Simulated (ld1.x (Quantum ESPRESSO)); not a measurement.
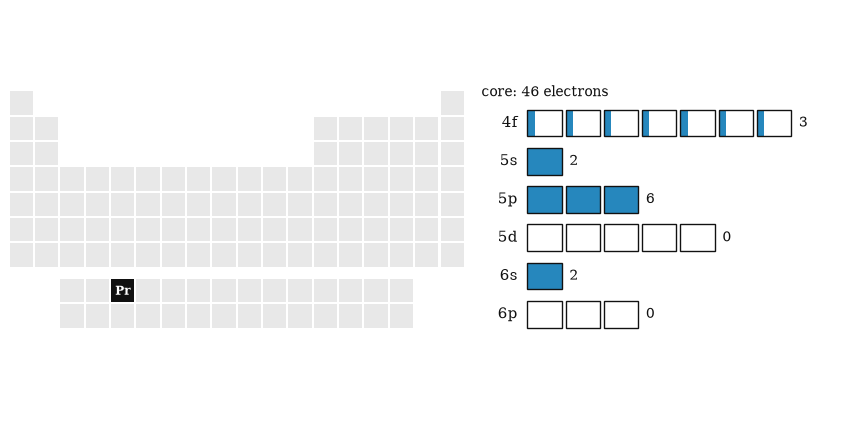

**Figure 1.** Left, the place of praseodymium in the periodic table; right, the valence shells of the reference configuration: a box for each of the 2l + 1 orbitals, shaded by the share of the shell that is filled, with the electron count at the right.

**Pr: pseudopotential generation (part 1 of 2)**

Praseodymium (Pr, Z = 59), core [Kr] 4d10, reference valence 4f3 5s2 5p6 5d0 6s2 6p0, valence charge 13. Computed at this level: PAW potential, PBE, scalar-relativistic, made with ld1.x (Quantum ESPRESSO) 7.5.

The input:
```
 &input
   title='Pr', zed=59., rel=1, dft='PBE', iswitch=3,
   config='[Xe] 4f3 5d0 6s2 6p0',
   nld=4, rlderiv=3.95, eminld=-5.0, emaxld=5.0, deld=0.02
 /
 &inputp
   pseudotype=3, lpaw=.true., tm=.true., lloc=-2, rcloc=1.45,
   nlcc=.true., new_core_ps=.true., rcore=1.20,
   which_augfun='BESSEL', rmatch_augfun=1.20,
   file_pseudopw='Pr.UPF', file_wfcaegen='ae.wfc', file_wfcncgen='nc.wfc', file_beta='beta', file_chi='chi', file_wfcusgen='us.wfc'
 /
8
5S  1  0   2.00   0.00  2.20  2.75  0.0
6S  2  0   2.00   0.00  2.20  2.75  0.0
5P  2  1   6.00   0.00  2.35  2.95  0.0
6P  3  1   0.00   0.00  2.35  2.95  0.0
5D  3  2   0.00   0.00  2.90  3.65  0.0
5D  3  2   0.00   0.60  2.90  3.65  0.0
4F  4  3   3.00   0.00  1.40  1.90  0.0
4F  4  3   0.00   1.45  1.40  1.90  0.0
 &test
   configts(1)='4f3 5s2 5p6 5d0 6s2 6p0'
 /
```

Input of the test run:
```
 &input
   title='Pr', zed=59., rel=1, dft='PBE', iswitch=2,
   config='[Xe] 4f3 5d0 6s2 6p0'
 /
 &test
   file_pseudo='Pr.UPF', nconf=8,
   configts(1)='4f3 5s2 5p6 5d0 6s2 6p0',
   configts(2)='4f3 5s2 5p6 5d0 6s1 6p0',
   configts(3)='4f3 5s2 5p6 5d0 6s0 6p0',
   configts(4)='4f2 5s2 5p6 5d0 6s0 6p0',
   configts(5)='4f3 5s2 5p5 5d0 6s2 6p0',
   configts(6)='4f3 5s2 5p6 5d0.5 6s1.5 6p0',
   configts(7)='4f3 5s2 5p6 5d0 6s1 6p1',
   configts(8)='4f4 5s2 5p6 5d0 6s0 6p0'
 /
```

Launched with:
```bash
ld1.x < Pr.in > Pr.out
```

Log:
```
     Program LD1 v.7.5
     --------------------------- All-electron run ----------------------------

     Pr
     scalar relativistic calculation

     atomic number is 59.00
     dft =PBE   lsd =0 sic =0 latt =0  beta=0.20 tr2=1.0E-14
     Exchange-correlation= PBE
                           (   1   4   3   4   0   0   0)
     mesh =1255 r(mesh) =  99.23220 a.u. xmin = -7.00 dx = 0.01250
     1 Ry =  13.60569312 eV, c = 137.03599908

     n l     nl                  e(Ry)          e(Ha)          e(eV)
     1 0     1S 1( 2.00)     -3073.5350     -1536.7675    -41817.5742
     2 0     2S 1( 2.00)      -494.4535      -247.2267     -6727.3822
     2 1     2P 1( 6.00)      -442.4011      -221.2006     -6019.1736
     3 0     3S 1( 2.00)      -106.6744       -53.3372     -1451.3792
     3 1     3P 1( 6.00)       -90.1906       -45.0953     -1227.1060
     4 0     4S 1( 2.00)       -21.2035       -10.6018      -288.4886
     4 1     4P 1( 6.00)       -15.8194        -7.9097      -215.2338
     3 2     3D 1(10.00)       -67.0594       -33.5297      -912.3895
     5 0     5S 1( 2.00)        -2.8684        -1.4342       -39.0260
     5 1     5P 1( 6.00)        -1.5782        -0.7891       -21.4720
     4 2     4D 1(10.00)        -8.1219        -4.0610      -110.5042
     4 3     4F 1( 3.00)        -0.0919        -0.0459        -1.2501
     5 2     5D 1( 0.00)        -0.1487        -0.0743        -2.0230
     6 0     6S 1( 2.00)        -0.2544        -0.1272        -3.4616
     6 1     6P 1( 0.00)        -0.0915        -0.0457        -1.2446

     final scf error:  9.3E-15 reached in  35 iterations

     Etot =  -18474.668431 Ry,   -9237.334216 Ha, -251360.669226 eV

     Ekin =   19622.613744 Ry,    9811.306872 Ha,  266979.260866 eV
     Encl =  -44822.601616 Ry,  -22411.300808 Ha, -609842.562557 eV
     Eh   =    7156.830563 Ry,    3578.415282 Ha,   97373.640376 eV
     Exc  =    -431.511122 Ry,    -215.755561 Ha,   -5871.007909 eV

     normalization and overlap integrals

     s(1S/1S) =  1.000000  <r> =   0.0241  <r2> =    0.0008  r(max) =   0.0153
     s(2S/2S) =  1.000000  <r> =   0.1031  <r2> =    0.0125  r(max) =   0.0872
     s(2P/2P) =  1.000000  <r> =   0.0905  <r2> =    0.0100  r(max) =   0.0705
     s(3S/3S) =  1.000000  <r> =   0.2723  <r2> =    0.0847  r(max) =   0.2491
     s(3P/3P) =  1.000000  <r> =   0.2704  <r2> =    0.0848  r(max) =   0.2429
     s(4S/4S) =  1.000000  <r> =   0.6225  <r2> =    0.4371  r(max) =   0.5755
     s(4P/4P) =  1.000000  <r> =   0.6594  <r2> =    0.4944  r(max) =   0.6050
     s(3D/3D) =  1.000000  <r> =   0.2475  <r2> =    0.0722  r(max) =   0.2014
     s(5S/5S) =  1.000000  <r> =   1.5077  <r2> =    2.5567  r(max) =   1.3464
     s(5P/5P) =  1.000000  <r> =   1.7670  <r2> =    3.5489  r(max) =   1.5257
     s(4D/4D) =  1.000000  <r> =   0.7272  <r2> =    0.6138  r(max) =   0.6360
     s(4F/4F) =  1.000001  <r> =   1.2101  <r2> =    2.1622  r(max) =   0.6942
     s(5D/5D) =  1.000000  <r> =   3.3279  <r2> =   13.7383  r(max) =   2.2761
     s(6S/6S) =  1.000000  <r> =   4.4989  <r2> =   22.9516  r(max) =   3.8476
     s(6P/6P) =  1.000000  <r> =   6.1811  <r2> =   43.8095  r(max) =   5.1293

     ------------------------ End of All-electron run ------------------------

     --------------------- Generating PAW atomic setup --------------------

      Generating local potential from pseudized AE potential:
      Matching radius rcloc =   1.4500
      Enforcing V''(0)=0 (lloc=-2)

      Local pseudo, rcloc= 1.451 Estimated cut-off energy=    14.79 Ry

      Computing core charge for nlcc:

       r > 1.20 : true rho core
      Core charge pseudized with two Bessel functions
      Integrated core pseudo-charge :  15.95
      Wfc-us  5S rcutus= 2.780  Estimated cut-off energy=     7.40 Ry
      Wfc-us  6S rcutus= 2.780  Estimated cut-off energy=    15.07 Ry
      Wfc-us  5P rcutus= 2.923  Estimated cut-off energy=    10.09 Ry
      Wfc-us  6P rcutus= 2.923  Estimated cut-off energy=    18.76 Ry
      Wfc-us  5D rcutus= 3.660  Estimated cut-off energy=     8.56 Ry
      Wfc-us  5D rcutus= 3.660  Estimated cut-off energy=    15.30 Ry
      Wfc-us  4F rcutus= 1.911  Estimated cut-off energy=    43.48 Ry
      Wfc-us  4F rcutus= 1.911  Estimated cut-off energy=    37.06 Ry

     Required augmentation: BESSEL   radius:    1.200000
     Suggested rho cutoff for augmentation: 106.79 Ry

     Estimated PAW energy = -507.901502 Ryd

     The PAW screened D coefficients
     4.49933     4.24829     0.00000     0.00000     0.00000     0.00000
     0.00000     0.00000
     4.24829     3.02671     0.00000     0.00000     0.00000     0.00000
     0.00000     0.00000
     0.00000     0.00000     0.56507     1.00707     0.00000     0.00000
     0.00000     0.00000
     0.00000     0.00000     1.00707     0.61971     0.00000     0.00000
     0.00000     0.00000
     0.00000     0.00000     0.00000     0.00000     0.00486     0.21341
     0.00000     0.00000
     0.00000     0.00000     0.00000     0.00000     0.21341     0.20518
     0.00000     0.00000
     0.00000     0.00000     0.00000     0.00000     0.00000     0.00000
    -0.89192    -0.02546
     0.00000     0.00000     0.00000     0.00000     0.00000     0.00000
    -0.02546     0.34294

     The PAW descreened D coefficients (US)
     2.57641    -1.25960     0.00000     0.00000     0.00000     0.00000
     0.00000     0.00000
    -1.25960    -1.63144     0.00000     0.00000     0.00000     0.00000
     0.00000     0.00000
     0.00000     0.00000     3.63851    -1.21943     0.00000     0.00000
     0.00000     0.00000
     0.00000     0.00000    -1.21943    -1.44755     0.00000     0.00000
     0.00000     0.00000
     0.00000     0.00000     0.00000     0.00000     2.75061     0.13487
     0.00000     0.00000
     0.00000     0.00000     0.00000     0.00000     0.13487    -2.68033
     0.00000     0.00000
     0.00000     0.00000     0.00000     0.00000     0.00000     0.00000
     7.79205     5.31655
     0.00000     0.00000     0.00000     0.00000     0.00000     0.00000
     5.31655     3.42261

     ------------------- End of pseudopotential generation -------------------

     --------------------------- All-electron run ----------------------------

     Pr
     scalar relativistic calculation

     atomic number is 59.00
     dft = SLA  PW   PBX  PBC   lsd =0 sic =0 latt =0  beta=0.20 tr2=1.0E-14
     Exchange-correlation=  SLA  PW   PBX  PBC
                           (   1   4   3   4   0   0   0)
     mesh =1255 r(mesh) =  99.23220 a.u. xmin = -7.00 dx = 0.01250
     1 Ry =  13.60569312 eV, c = 137.03599908

     n l     nl                  e(Ry)          e(Ha)          e(eV)
     1 0     1S 1( 2.00)     -3073.5350     -1536.7675    -41817.5742
     2 0     2S 1( 2.00)      -494.4535      -247.2267     -6727.3822
     2 1     2P 1( 6.00)      -442.4011      -221.2006     -6019.1736
     3 0     3S 1( 2.00)      -106.6744       -53.3372     -1451.3792
     3 1     3P 1( 6.00)       -90.1906       -45.0953     -1227.1060
     4 0     4S 1( 2.00)       -21.2035       -10.6018      -288.4886
     4 1     4P 1( 6.00)       -15.8194        -7.9097      -215.2338
     3 2     3D 1(10.00)       -67.0594       -33.5297      -912.3895
     5 0     5S 1( 2.00)        -2.8684        -1.4342       -39.0260
     5 1     5P 1( 6.00)        -1.5782        -0.7891       -21.4720
     4 2     4D 1(10.00)        -8.1219        -4.0610      -110.5042
     4 3     4F 1( 3.00)        -0.0919        -0.0459        -1.2501
     5 2     5D 1( 0.00)        -0.1487        -0.0743        -2.0230
     6 0     6S 1( 2.00)        -0.2544        -0.1272        -3.4616
     6 1     6P 1( 0.00)        -0.0915        -0.0457        -1.2446

     final scf error:  9.3E-15 reached in  35 iterations

     Etot =  -18474.668431 Ry,   -9237.334216 Ha, -251360.669226 eV

     Ekin =   19622.613744 Ry,    9811.306872 Ha,  266979.260866 eV
     Encl =  -44822.601616 Ry,  -22411.300808 Ha, -609842.562557 eV
     Eh   =    7156.830563 Ry,    3578.415282 Ha,   97373.640376 eV
     Exc  =    -431.511122 Ry,    -215.755561 Ha,   -5871.007909 eV

     normalization and overlap integrals

     s(1S/1S) =  1.000000  <r> =   0.0241  <r2> =    0.0008  r(max) =   0.0153
     s(2S/2S) =  1.000000  <r> =   0.1031  <r2> =    0.0125  r(max) =   0.0872
     s(2P/2P) =  1.000000  <r> =   0.0905  <r2> =    0.0100  r(max) =   0.0705
     s(3S/3S) =  1.000000  <r> =   0.2723  <r2> =    0.0847  r(max) =   0.2491
     s(3P/3P) =  1.000000  <r> =   0.2704  <r2> =    0.0848  r(max) =   0.2429
     s(4S/4S) =  1.000000  <r> =   0.6225  <r2> =    0.4371  r(max) =   0.5755
     s(4P/4P) =  1.000000  <r> =   0.6594  <r2> =    0.4944  r(max) =   0.6050
     s(3D/3D) =  1.000000  <r> =   0.2475  <r2> =    0.0722  r(max) =   0.2014
     s(5S/5S) =  1.000000  <r> =   1.5077  <r2> =    2.5567  r(max) =   1.3464
     s(5P/5P) =  1.000000  <r> =   1.7670  <r2> =    3.5489  r(max) =   1.5257
     s(4D/4D) =  1.000000  <r> =   0.7272  <r2> =    0.6138  r(max) =   0.6360
     s(4F/4F) =  1.000001  <r> =   1.2101  <r2> =    2.1622  r(max) =   0.6942
     s(5D/5D) =  1.000000  <r> =   3.3279  <r2> =   13.7383  r(max) =   2.2761
     s(6S/6S) =  1.000000  <r> =   4.4989  <r2> =   22.9516  r(max) =   3.8476
     s(6P/6P) =  1.000000  <r> =   6.1811  <r2> =   43.8095  r(max) =   5.1293

     ------------------------ End of All-electron run ------------------------

     Computing logarithmic derivative in   3.96986
     Computing logarithmic derivative in   3.96986
     Computing the partial wave expansion
     R is outside the sphere for l=    0 j= 0.00
     R is outside the sphere for l=    0 j= 0.00
     R is outside the sphere for l=    1 j= 0.00
     R is outside the sphere for l=    1 j= 0.00
     R is outside the sphere for l=    2 j= 0.00
     R is outside the sphere for l=    2 j= 0.00
     R is outside the sphere for l=    3 j= 0.00
     R is outside the sphere for l=    3 j= 0.00

     ---------------------- Testing the pseudopotential ----------------------

     Pr
     scalar relativistic calculation

     atomic number is 59.00   valence charge is 13.00
     dft = SLA  PW   PBX  PBC   lsd =0 sic =0 latt =0  beta=0.20 tr2=1.0E-14
     mesh =1255 r(mesh) =  99.23220 xmin = -7.00 dx = 0.01250

     n l     nl             e AE (Ry)        e PS (Ry)    De AE-PS (Ry)
     4 3     4F   1( 3.00)       -0.09188       -0.09205        0.00017
     1 0     5S   1( 2.00)       -2.86836       -2.86848        0.00013
     2 1     5P   1( 6.00)       -1.57816       -1.57828        0.00012
     3 2     5D   1( 0.00)       -0.14869       -0.14877        0.00008
     2 0     6S   1( 2.00)       -0.25442       -0.25446        0.00004
     3 1     6P   1( 0.00)       -0.09148       -0.09152        0.00004

     eps = 8.2E-16  iter = 15

     Etot =  -18474.668431 Ry,   -9237.334216 Ha, -251360.669226 eV
     Etotps =  -507.901509 Ry,    -253.950754 Ha,   -6910.352067 eV

     Ekin =     180.956789 Ry,      90.478395 Ha,    2462.042540 eV
     Encl =    -339.243521 Ry,    -169.621760 Ha,   -4615.643239 eV
     Ehrt =      81.896030 Ry,      40.948015 Ha,    1114.252257 eV
     Ecxc =    -431.510807 Ry,    -215.755404 Ha,   -5871.003624 eV
     (Ecc =     -39.427847 Ry,     -19.713924 Ha,    -536.443193 eV)

     ---------------------- End of pseudopotential test ----------------------
```

Output of the test run (extracts):
```
     ---------------------- Testing the pseudopotential ----------------------

     Pr
     scalar relativistic calculation

     atomic number is 59.00   valence charge is 13.00
     dft =SLA  PW   PBX  PBC   lsd =0 sic =0 latt =0  beta=0.20 tr2=1.0E-14
     mesh =1255 r(mesh) =  99.23220 xmin = -7.00 dx = 0.01250

     n l     nl             e AE (Ry)        e PS (Ry)    De AE-PS (Ry)
     4 3     4F   1( 3.00)       -0.09188       -0.09205        0.00017
     1 0     5S   1( 2.00)       -2.86836       -2.86848        0.00013
     2 1     5P   1( 6.00)       -1.57816       -1.57828        0.00012
     3 2     5D   1( 0.00)       -0.14869       -0.14877        0.00008
     2 0     6S   1( 2.00)       -0.25442       -0.25446        0.00004
     3 1     6P   1( 0.00)       -0.09148       -0.09152        0.00004

     eps = 7.7E-16  iter = 15

     Etot =  -18474.668431 Ry,   -9237.334216 Ha, -251360.669226 eV
     Etotps =  -507.901509 Ry,    -253.950754 Ha,   -6910.352067 eV

     Ekin =     180.956789 Ry,      90.478395 Ha,    2462.042540 eV
     Encl =    -339.243521 Ry,    -169.621760 Ha,   -4615.643240 eV
     Ehrt =      81.896030 Ry,      40.948015 Ha,    1114.252257 eV
     Ecxc =    -431.510807 Ry,    -215.755404 Ha,   -5871.003624 eV
     (Ecc =     -39.427847 Ry,     -19.713924 Ha,    -536.443193 eV)

     ---------------------- End of pseudopotential test ----------------------
```

(Continued in part 2.) Outcome of the run: generated, but the overlap operator is not positive, so unusable.

Timing: the run behind this needed 2.4 s of wall time on one thread (processor not recorded).
